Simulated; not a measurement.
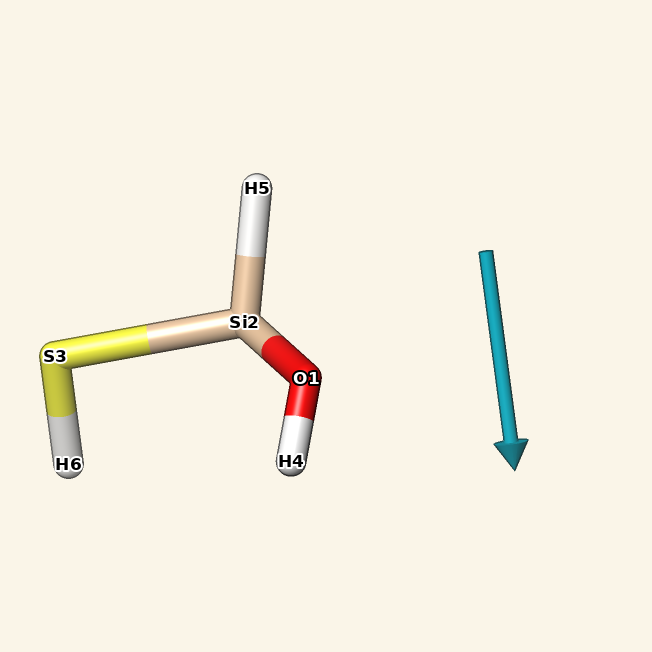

The arrow beside the molecule shows the direction of the dipole moment, from the negative to the positive end (its length means nothing). State: neutral, doublet. Computed geometry: PBE0-D4/def2-TZVP optimisation. No frequency run is at hand to confirm it as a minimum. Method: UKS PBE0-D4/def2-TZVP.

Estimate the dipole moment.

1.89 D; it points from the side of H5 to the side of H4, H6 (the outermost atoms at the two ends).

The PBE0-D4/def2-TZVP relaxation behind this (6 atoms in its input) took 1.7 min (wall time) on 2 threads of Arm Neoverse V1. The host was shared with other jobs. The program was a development build.
